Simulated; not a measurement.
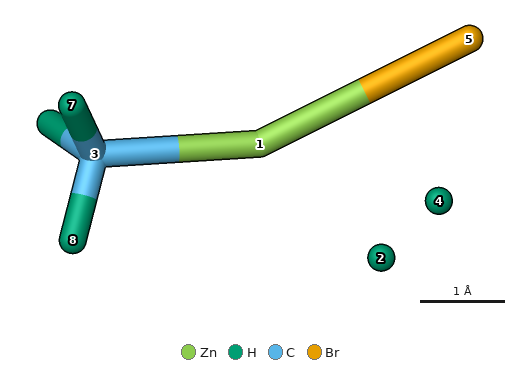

**Figure 1.** The input geometry (stick view, seen at a tilt; atoms are numbered from 1 in the order of the input). Sticks mark near contacts. Bond lengths as drawn: Br–Zn 2.83 Å, C–H 1.08 Å and C–Zn 2.01 Å.

## CH5BrZn: geometry relaxation

The run: geometry relaxation of CH5BrZn. Method and program: RKS CAM-B3LYP-D4/def2-mTZVP.

The input holds or restrains some coordinates. It belongs to a series of runs on one base structure; here: pulled along the bonds that form and break, towards end B. Figures and captions count atoms from 1; the log counts them from 0 in places.

### The input
```yaml
crystal:
  periodic: [false, false, false]
  atoms:
    - { symbol: Zn, position_ang: [-0.1562, 0.1818, -0.3403] }
    - { symbol: H, position_ang: [-0.8891, -1.1674, -1.6531] }
    - { symbol: C, position_ang: [0.4678, 0.0632, 1.5661] }
    - { symbol: H, position_ang: [-0.8322, -0.5291, -2.3887] }
    - { symbol: Br, position_ang: [-0.3395, 1.3345, -2.9143] }
    - { symbol: H, position_ang: [-0.2035, 0.609, 2.2168] }
    - { symbol: H, position_ang: [1.4627, 0.4838, 1.6478] }
    - { symbol: H, position_ang: [0.49, -0.976, 1.8655] }
basis:
  gaussian: { orbitals: def2-mTZVP }
hamiltonian:
  xc: cam_b3lyp
  dispersion: d4
relax:
  f_tol: 0.15
  max_steps: 25
  restrain:
    - { distance: [0, 4], at: 2.42, k: 30.0 }
    - { distance: [3, 1], at: 0.62, k: 30.0 }
    - { distance: [0, 1], at: 2.83, k: 30.0 }
    - { distance: [3, 4], at: 2.81, k: 30.0 }
output:
  orbitals: {}
```

Hardware: 4 threads of Arm Neoverse N1, 16 GiB of memory available, shared host.

Run as:
```bash
dft run input.yaml --threads 4 --pin off --max-ram 5120MiB --backend cpu --events-out ev --progress --plain --runs-dir out
```

### Log
```
The last accepted step is kept in [file] (removed where the run ends without a failure and the disk answers)
Engine: dft, aarch64-unknown-linux-gnu
Functional definition: CAM-B3LYP
  parameter alpha = 0.19
  parameter beta = 0.46
  parameter omega = 0.33/bohr
  parameter ac = 0.81
  exchange = (1 - alpha - beta)*b88_x + beta*b88_x_sr(omega) + alpha*exact_x + beta*exact_x_lr(omega)
  correlation = (1 - ac)*vwn5_c + ac*lyp_c
1092 factors; integrals over basis functions are off by at most 5.6e-4 eV
296 factors; integrals over basis functions are off by at most 8.6e-6 eV
mean field evaluation 1: about -119583.7980 eV, gradient 5.5e1 eV
mean field evaluation 2: about -119581.3504 eV, gradient 7.6e1 eV
mean field evaluation 4: about -119589.5831 eV, gradient 3.3e0 eV
mean field evaluation 8: about -119589.6588 eV, gradient 2.9e-1 eV
mean field evaluation 16: about -119589.6590 eV, gradient 7.3e-5 eV
mean field -119589.65901585 eV, -4394.8389080500 hartree, gradient 5.9e-5 eV, S^2 0.000000; 0 other end points of the search recorded, 0 dependent functions left out
the calculation of the forces begins
reference -119589.65914392 eV, -4394.8389127568 hartree; 38, 38 occupied and 65, 65 virtual orbitals, 1092 factors
relax step   1: F+E_penalty+E_count = -119589.77946765 eV  Δ(F+E_penalty+E_count) = +0.000e0 eV  max|allowed force component| = 2.154e0 eV/Å  E_restraint = 24.10088280 eV  max|allowed force component, restraints' pulls added| = 3.110e1 eV/Å  Δτ_max = 0.0000 Å  (30 SCF iters, accepted)
  distance Zn 0 - Br 4 = 2.8263 Å
  distance H 3 - H 1 = 0.9756 Å
  distance Zn 0 - H 1 = 2.0201 Å
  distance H 3 - Br 4 = 1.9980 Å
these checks for a lower state are left out or cut short: starts, cluster_reference, orbital_swaps, neighbouring_geometries, increment
1092 factors; integrals over basis functions are off by at most 5.7e-4 eV
296 factors; integrals over basis functions are off by at most 9.5e-6 eV
mean field -119590.33657901 eV, -4394.8638080371 hartree, gradient 1.0e-5 eV, S^2 0.000000; 0 other end points of the search recorded, 0 dependent functions left out
the calculation of the forces begins
reference -119590.33671022 eV, -4394.8638128588 hartree; 38, 38 occupied and 65, 65 virtual orbitals, 1092 factors
relax step   2: F+E_penalty+E_count = -119590.43906920 eV  Δ(F+E_penalty+E_count) = -6.596e-1 eV  max|allowed force component| = 1.777e0 eV/Å  E_restraint = 10.33019343 eV  max|allowed force component, restraints' pulls added| = 1.818e1 eV/Å  Δτ_max = 0.1949 Å  (40 SCF iters, accepted)
  distance Zn 0 - Br 4 = 2.7506 Å
  distance H 3 - H 1 = 0.7597 Å
  distance Zn 0 - H 1 = 2.2981 Å
  distance H 3 - Br 4 = 2.2837 Å
these checks for a lower state are left out or cut short: starts, cluster_reference, orbital_swaps, neighbouring_geometries, increment
1092 factors; integrals over basis functions are off by at most 5.8e-4 eV
296 factors; integrals over basis functions are off by at most 9.9e-6 eV
mean field evaluation 32: about -119590.6508 eV, gradient 1.5e-3 eV
mean field -119590.65079857 eV, -4394.8753553930 hartree, gradient 1.6e-5 eV, S^2 0.000000; 0 other end points of the search recorded, 0 dependent functions left out
the calculation of the forces begins
reference -119590.65093235 eV, -4394.8753603092 hartree; 38, 38 occupied and 65, 65 virtual orbitals, 1092 factors
relax step   3: F+E_penalty+E_count = -119590.75316554 eV  Δ(F+E_penalty+E_count) = -3.141e-1 eV  max|allowed force component| = 3.444e0 eV/Å  E_restraint = 2.29150268 eV  max|allowed force component, restraints' pulls added| = 7.995e0 eV/Å  Δτ_max = 0.1949 Å  (33 SCF iters, accepted)
  distance Zn 0 - Br 4 = 2.5931 Å
  distance H 3 - H 1 = 0.6571 Å
  distance Zn 0 - H 1 = 2.5854 Å
  distance H 3 - Br 4 = 2.5619 Å
these checks for a lower state are left out or cut short: starts, cluster_reference, orbital_swaps, neighbouring_geometries, increment
1092 factors; integrals over basis functions are off by at most 5.8e-4 eV
296 factors; integrals over basis functions are off by at most 1.0e-5 eV
mean field -119591.07368059 eV, -4394.8908960204 hartree, gradient 1.2e-5 eV, S^2 0.000000; 0 other end points of the search recorded, 0 dependent functions left out
the calculation of the forces begins
reference -119591.07381585 eV, -4394.8909009911 hartree; 38, 38 occupied and 65, 65 virtual orbitals, 1092 factors
relax step   4: F+E_penalty+E_count = -119591.17662039 eV  Δ(F+E_penalty+E_count) = -4.235e-1 eV  max|allowed force component| = 3.293e0 eV/Å  E_restraint = 0.03651383 eV  max|allowed force component, restraints' pulls added| = 2.977e0 eV/Å  Δτ_max = 0.1980 Å  (33 SCF iters, accepted)
  distance Zn 0 - Br 4 = 2.4108 Å
  distance H 3 - H 1 = 0.6559 Å
  distance Zn 0 - H 1 = 2.8092 Å
  distance H 3 - Br 4 = 2.7848 Å
these checks for a lower state are left out or cut short: starts, cluster_reference, orbital_swaps, neighbouring_geometries, increment
1092 factors; integrals over basis functions are off by at most 5.8e-4 eV
296 factors; integrals over basis functions are off by at most 1.0e-5 eV
mean field -119591.31001235 eV, -4394.8995810526 hartree, gradient 9.7e-6 eV, S^2 0.000000; 0 other end points of the search recorded, 0 dependent functions left out
the calculation of the forces begins
reference -119591.31014758 eV, -4394.8995860220 hartree; 38, 38 occupied and 65, 65 virtual orbitals, 1092 factors
relax step   5: F+E_penalty+E_count = -119591.41419009 eV  Δ(F+E_penalty+E_count) = -2.376e-1 eV  max|allowed force component| = 2.028e0 eV/Å  E_restraint = 0.09764747 eV  max|allowed force component, restraints' pulls added| = 5.187e-1 eV/Å  Δτ_max = 0.2000 Å  (33 SCF iters, accepted)
  distance Zn 0 - Br 4 = 2.3882 Å
  distance H 3 - H 1 = 0.6939 Å
  distance Zn 0 - H 1 = 2.8253 Å
  distance H 3 - Br 4 = 2.8058 Å
these checks for a lower state are left out or cut short: starts, cluster_reference, orbital_swaps, neighbouring_geometries, increment
1092 factors; integrals over basis functions are off by at most 5.8e-4 eV
296 factors; integrals over basis functions are off by at most 1.0e-5 eV
mean field -119591.37176441 eV, -4394.9018503987 hartree, gradient 1.1e-5 eV, S^2 0.000000; 0 other end points of the search recorded, 0 dependent functions left out
the calculation of the forces begins
reference -119591.37189908 eV, -4394.9018553480 hartree; 38, 38 occupied and 65, 65 virtual orbitals, 1092 factors
relax step   6: F+E_penalty+E_count = -119591.47750017 eV  Δ(F+E_penalty+E_count) = -6.331e-2 eV  max|allowed force component| = 1.824e0 eV/Å  E_restraint = 0.10564235 eV  max|allowed force component, restraints' pulls added| = 2.658e-1 eV/Å  Δτ_max = 0.1701 Å  (33 SCF iters, accepted)
  distance Zn 0 - Br 4 = 2.3806 Å
  distance H 3 - H 1 = 0.6939 Å
  distance Zn 0 - H 1 = 2.8321 Å
  distance H 3 - Br 4 = 2.8154 Å
these checks for a lower state are left out or cut short: starts, cluster_reference, orbital_swaps, neighbouring_geometries, increment
1092 factors; integrals over basis functions are off by at most 6.0e-4 eV
296 factors; integrals over basis functions are off by at most 1.0e-5 eV
mean field -119591.37919741 eV, -4394.9021235566 hartree, gradient 8.2e-6 eV, S^2 0.000000; 0 other end points of the search recorded, 0 dependent functions left out
the calculation of the forces begins
reference -119591.37933154 eV, -4394.9021284859 hartree; 38, 38 occupied and 65, 65 virtual orbitals, 1092 factors
relax step   7: F+E_penalty+E_count = -119591.48525154 eV  Δ(F+E_penalty+E_count) = -7.751e-3 eV  max|allowed force component| = 1.844e0 eV/Å  E_restraint = 0.10718029 eV  max|allowed force component, restraints' pulls added| = 4.601e-2 eV/Å  Δτ_max = 0.0903 Å  (32 SCF iters, accepted)
  distance Zn 0 - Br 4 = 2.3786 Å
  distance H 3 - H 1 = 0.6934 Å
  distance Zn 0 - H 1 = 2.8326 Å
  distance H 3 - Br 4 = 2.8160 Å
1092 factors; integrals over basis functions are off by at most 6.0e-4 eV
296 factors; integrals over basis functions are off by at most 1.0e-5 eV
mean field evaluation 64: about -119591.3792 eV, gradient 8.2e-6 eV
```

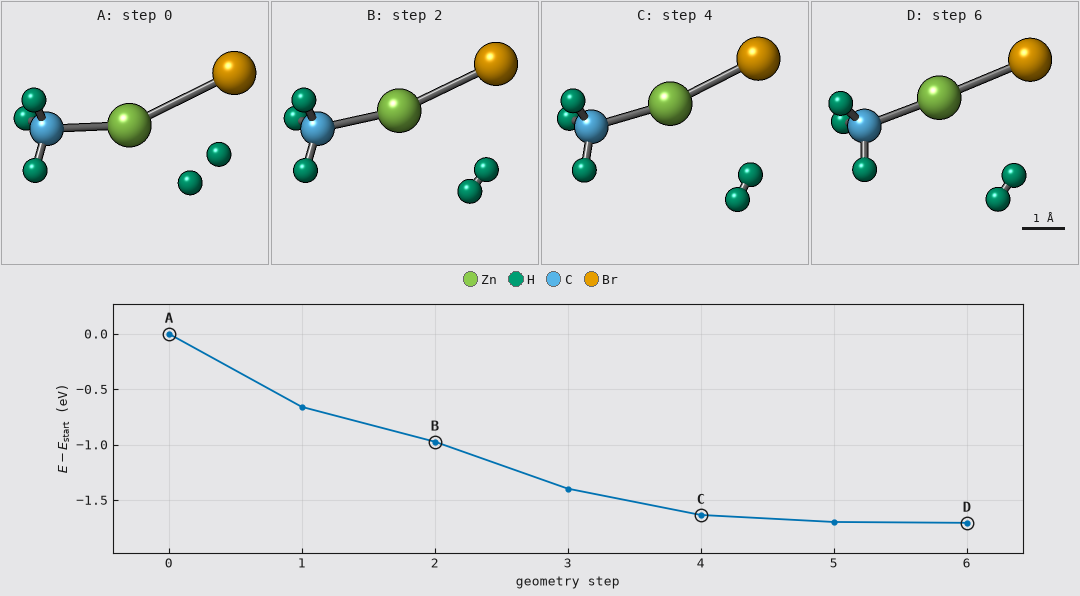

**Figure 2.** Frames of the restrained relaxation (ball-and-stick view, seen on its broad side) above the curves, on which the letters mark them (the first geometry is step 0 here and step 1 in the log).

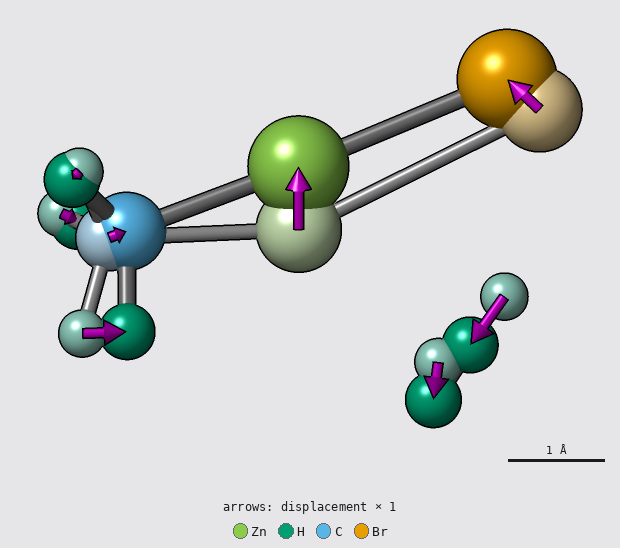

**Figure 3.** Start (faint) and end (solid) with the displacements as pink arrows, at true length (ball-and-stick view, seen on its broad side). The two geometries are laid on each other by the best rigid fit. Zn1 moves most after the best rigid fit: 0.67 Å. By element the largest moves are Zn 0.67 Å, H 0.62 Å, Br 0.47 Å, C 0.20 Å. Among the contacts that change: Zn1–Br5 2.826 → 2.379 Å, H2–H4 0.976 → 0.693 Å, Zn1–C3 2.009 → 1.932 Å, C3–H6 1.083 → 1.089 Å. New bonds form: H2–H4 (0.98 → 0.69 Å). Among the angles that change: C3–Zn1–Br5 155.3° → 178.1°. The energy falls by 1.706 eV in 6 geometry steps. The largest force component goes from 2.2 to 1.8 eV/Å. (Atoms are counted from 1 in the order of the input.)

```
mean field -119591.37919741 eV, -4394.9021235567 hartree, gradient 8.2e-6 eV, S^2 0.000000; 1 other end points of the search recorded, 0 dependent functions left out
the calculation of the forces begins
reference -119591.37933154 eV, -4394.9021284859 hartree; 38, 38 occupied and 65, 65 virtual orbitals, 1092 factors
Total energy: -119591.48538568 eV, -4394.9060259033 hartree
Atom 0 at     0.146687     0.781002    -0.409320 Å, force    -0.137081     0.526712    -1.089413 eV/Å
Atom 1 at    -0.986264    -1.533668    -1.584948 Å, force    -0.234487    -1.843647     1.333334 eV/Å
Atom 2 at     0.443908     0.114526     1.379756 Å, force    -0.019576    -0.006931    -0.008569 eV/Å
Atom 3 at    -0.921193    -0.982329    -2.000381 Å, force     0.160801     1.621116    -1.324198 eV/Å
Atom 4 at    -0.189666     1.672573    -2.588666 Å, force     0.221358    -0.304078     1.106611 eV/Å
Atom 5 at    -0.303103     0.513714     2.064594 Å, force     0.000264    -0.001356    -0.007034 eV/Å
Atom 6 at     1.428632     0.406329     1.740231 Å, force     0.015008     0.013934    -0.005195 eV/Å
Atom 7 at     0.380999    -0.972348     1.398534 Å, force    -0.006286    -0.005751    -0.005536 eV/Å
Dipole moment:     0.080322    -0.271921     0.590159 e Å
```

### Trajectory as extended XYZ (Å, eV, eV/Å), 7 frames, from step=1 to step=7
```
8
Properties=species:S:1:pos:R:3:forces:R:3 step=1 energy=-119589.77947
Zn   -0.1562    0.1818   -0.3403    0.1112   0.3913  -1.0882
H    -0.8891   -1.1674   -1.6531    0.0320   0.9982  -1.3696
C     0.4678    0.0632    1.5661   -0.3287   0.0524  -0.8375
H    -0.8322   -0.5291   -2.3887   -0.0197  -1.4024   2.1541
Br   -0.3395    1.3345   -2.9143    0.2128  -0.0147   1.1207
H    -0.2035    0.6090    2.2168   -0.1353   0.0992   0.0503
H     1.4627    0.4838    1.6478    0.1285   0.0721  -0.0680
H     0.4900   -0.9760    1.8655   -0.0008  -0.1961   0.0383
8
Properties=species:S:1:pos:R:3:forces:R:3 step=2 energy=-119590.43907
Zn   -0.1057    0.3298   -0.3419    0.2206   0.9168  -1.3136
H    -0.9448   -1.2485   -1.7862   -0.1296  -0.4688   0.1043
C     0.4665    0.0656    1.5612   -0.3078  -0.0069  -0.7260
H    -0.8721   -0.7027   -2.3097   -0.0717  -0.3623   0.2412
Br   -0.2924    1.4385   -2.8522    0.3013  -0.1448   1.7771
H    -0.2042    0.6096    2.2169   -0.0899   0.0812   0.0338
H     1.4634    0.4841    1.6479    0.1131   0.0577  -0.0058
H     0.4894   -0.9767    1.8638   -0.0360  -0.0729  -0.1111
8
Properties=species:S:1:pos:R:3:forces:R:3 step=3 energy=-119590.75317
Zn   -0.0459    0.5136   -0.3674    0.2148   0.5882  -0.9209
H    -1.0004   -1.3668   -1.8630   -0.5555  -3.4439   2.8544
C     0.4615    0.0686    1.5459   -0.2029   0.3022  -0.7524
H    -0.9276   -0.8795   -2.2978    0.4097   2.9378  -2.7587
Br   -0.2331    1.5467   -2.7384    0.2243  -0.4568   1.8932
H    -0.2046    0.6095    2.2154   -0.0151   0.0357  -0.0291
H     1.4628    0.4837    1.6483    0.0333   0.0055   0.0849
H     0.4872   -0.9759    1.8568   -0.1085   0.0314  -0.3713
8
Properties=species:S:1:pos:R:3:forces:R:3 step=4 energy=-119591.17662
Zn    0.0066    0.6355   -0.3897    0.2064   0.2174  -0.2175
H    -1.0493   -1.4959   -1.8843   -0.5196  -3.2932   2.8697
C     0.4576    0.0938    1.5116   -0.1032   0.3197  -0.6149
H    -0.9771   -1.0148   -2.3241    0.4361   3.0222  -2.8424
Br   -0.1697    1.6385   -2.5748    0.1176  -0.4153   1.2895
H    -0.2048    0.6158    2.2036    0.0029   0.0294  -0.0999
H     1.4651    0.4879    1.6558   -0.0147  -0.0071   0.0788
H     0.4715   -0.9609    1.8017   -0.1255   0.1269  -0.4633
8
Properties=species:S:1:pos:R:3:forces:R:3 step=5 energy=-119591.41419
Zn    0.0394    0.6614   -0.4116    0.1653   0.3947  -0.4126
H    -0.9699   -1.5738   -1.8142    0.0767  -2.0284   1.0368
C     0.4505    0.1056    1.4543   -0.0894   0.1207  -0.4174
H    -1.0091   -0.9596   -2.1346   -0.1502   1.7987  -1.0288
Br   -0.1521    1.6773   -2.5645    0.0972  -0.4142   1.1314
H    -0.2362    0.5948    2.1463    0.0116  -0.0007  -0.0708
H     1.4590    0.4643    1.6741   -0.0793  -0.0497   0.0002
H     0.4185   -0.9701    1.6499   -0.0321   0.1789  -0.2390
8
Properties=species:S:1:pos:R:3:forces:R:3 step=6 energy=-119591.47750
Zn    0.1231    0.7302   -0.3891   -0.1644   0.6597  -1.3129
H    -0.9880   -1.5434   -1.6609   -0.1531  -1.8236   1.3401
C     0.4448    0.1200    1.3981    0.0962  -0.1341   0.2654
H    -0.9505   -0.9954   -2.0848    0.0831   1.5994  -1.3235
Br   -0.1828    1.6725   -2.5538    0.1979  -0.3491   1.1081
H    -0.2740    0.5521    2.0923   -0.0338   0.0200  -0.0137
H     1.4413    0.4290    1.7150   -0.0152  -0.0103  -0.0053
H     0.3862   -0.9652    1.4830   -0.0107   0.0379  -0.0582
8
Properties=species:S:1:pos:R:3:forces:R:3 step=7 energy=-119591.48525
Zn    0.1467    0.7810   -0.4093   -0.1371   0.5267  -1.0894
H    -0.9863   -1.5337   -1.5849   -0.2345  -1.8436   1.3333
C     0.4439    0.1145    1.3798   -0.0196  -0.0069  -0.0086
H    -0.9212   -0.9823   -2.0004    0.1608   1.6211  -1.3242
Br   -0.1897    1.6726   -2.5887    0.2214  -0.3041   1.1066
H    -0.3031    0.5137    2.0646    0.0003  -0.0014  -0.0070
H     1.4286    0.4063    1.7402    0.0150   0.0139  -0.0052
H     0.3810   -0.9723    1.3985   -0.0063  -0.0058  -0.0055
```

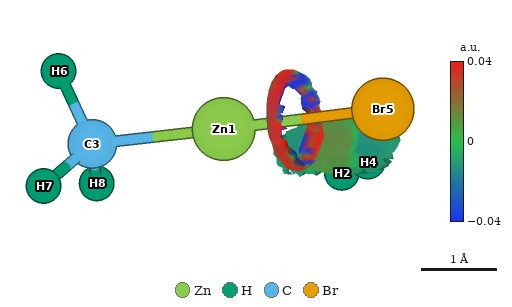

**Figure 4.** Non-covalent interaction (NCI) plot: the surface where the reduced density gradient is 0.5, for densities under 0.05 a.u., coloured by sign(λ₂)ρ; seen from the side.

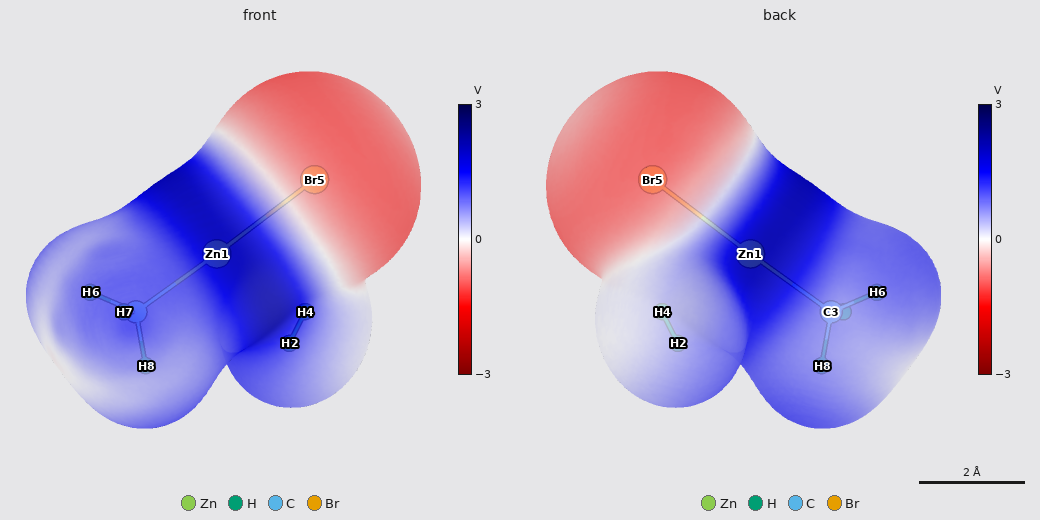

**Figure 5.** The molecular electrostatic potential painted on the density surface at 0.002 e/bohr³, seen at a tilt and from behind; the colour scale runs from red (negative) to blue (positive). A positive charge is drawn to the negative regions and a negative charge to the positive ones.

### Results in brief

```csv
quantity,value
outcome,converged under the restraints of the input
total energy,−119591.4854 eV
mean-field energy,−119591.3793 eV
"largest force (length of the vector) at the end, held atoms and coordinates included",2.287 eV/Å
wall time,28 s (CPU time 99 s)
peak memory,0.3 GiB
```
